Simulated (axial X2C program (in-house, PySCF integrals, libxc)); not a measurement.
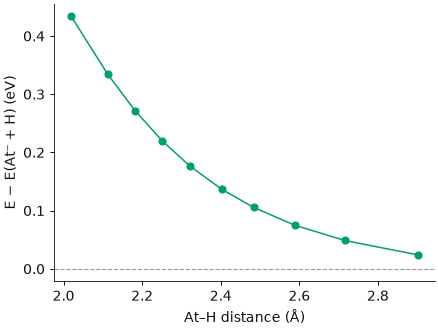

Figure 1. Energy at 10 bond lengths, for one set of occupations held fixed; the line joins the points. The lowest point is at 2.90 Å, the end of the range, so no minimum is bracketed. The whole curve lies above At⁻ + H, so the molecule isn't bound against them at this level.

AtH⁻: relativistic diatomic calculation

- system: AtH⁻, single determinant with Ω = 1/2.
- method: HF, two-component X2C with atomic mean-field Coulomb and Gaunt terms, At dyall-av3z, H dyall-av3z (cores contracted) (axial X2C program (in-house, PySCF integrals, libxc))

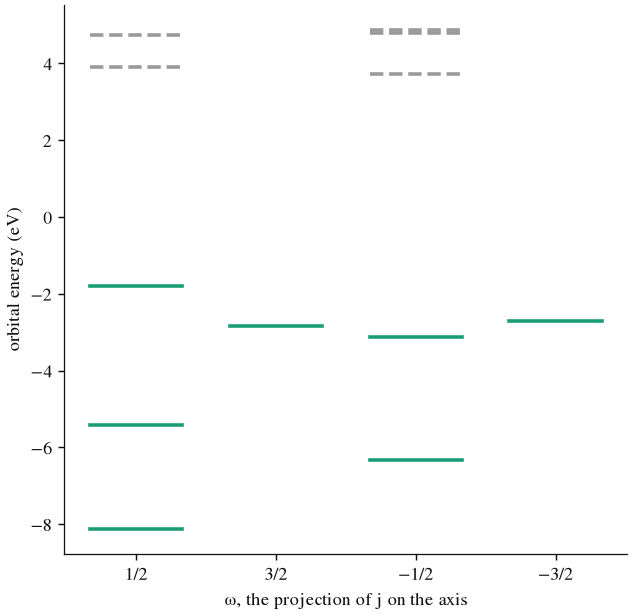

Figure 2. Orbital energies near the frontier at 2.32 Å, filled (solid) and empty (dashed). The highest filled spinor (1/2; 65 % At p, 12 % H s) lies at −1.81 eV, the lowest empty one (−1/2; 94 % H s, 3 % H p) at 3.73 eV.

These pictures come from the run below.

**Input**
```
{"zs": [85, 1], "q": -1, "bas": ["dyall-av3z", "dyall-av3z"], "levels": ["PBE0", "HF", "PBE50", "M06"], "cc": false, "r0": 1.79, "npts": 10, "nst": 2, "ntry": 6}
```

The line is the task of a batch: nuclear charges, charge, bases, the levels to run, a first guess of the distance and further settings. This report covers HF with spin-orbit coupling. The log is that of the reference distance 2.321 Å.

The run was one of a batch that the task file lists, launched with:
```bash
python <driver script> task.json out
```

**Log**
```
two-component X2C + atomic mean field  HF
basis functions 181  fitting functions 1008  grid points 5077
iter        total energy     max residual
   1     -22878.934805373     1.02e+00
   2     -22878.964586671     6.85e-03
   3     -22878.965732107     3.18e-03
   4     -22878.966069568     2.76e-03
   5     -22878.966304780     2.34e-03
   6     -22878.966545707     1.44e-03
   7     -22878.966644999     7.61e-04
   8     -22878.966672569     2.45e-04
   9     -22878.966676176     4.49e-05
  10     -22878.966676397     1.45e-05
  11     -22878.966676423     9.50e-06
  12     -22878.966676431     1.62e-06
  13     -22878.966676432     6.32e-07
converged
one-electron -31266.17940749  Coulomb 8806.17324875  exact exchange -415.36945383  xc functional 0.00000000  nuclear repulsion 19.37960488  atomic mean-field constant -22.97066875
```

**The points of the curve**

| R (Å) | E (hartree) | dipole (D; origin at the first atom, positive when the second is positive) | highest filled (eV) | lowest empty (eV) |
| --- | --- | --- | --- | --- |
| 2.019 | −22878.957233 | −1.79 | −0.74 | 3.79 |
| 2.112 | −22878.960882 | −1.88 | −1.14 | 3.78 |
| 2.182 | −22878.963182 | −1.90 | −1.40 | 3.77 |
| 2.251 | −22878.965102 | −1.89 | −1.62 | 3.75 |
| 2.321 | −22878.966676 | −1.85 | −1.81 | 3.73 |
| 2.402 | −22878.968147 | −1.78 | −1.98 | 3.71 |
| 2.483 | −22878.969299 | −1.68 | −2.12 | 3.68 |
| 2.588 | −22878.970419 | −1.53 | −2.24 | 3.64 |
| 2.716 | −22878.971391 | −1.33 | −2.33 | 3.59 |
| 2.901 | −22878.972296 | −1.05 | −2.39 | 3.52 |

**Summary**

| quantity | value |
| --- | --- |
| outcome | converged |
| hardware | 1 thread of Arm Neoverse N1, 90 GiB of memory available, shared host |
| wall time | 12 s |
| peak memory | 0.36 GiB |

**Notes**

Hartree–Fock lacks correlation, so it usually binds too weakly.
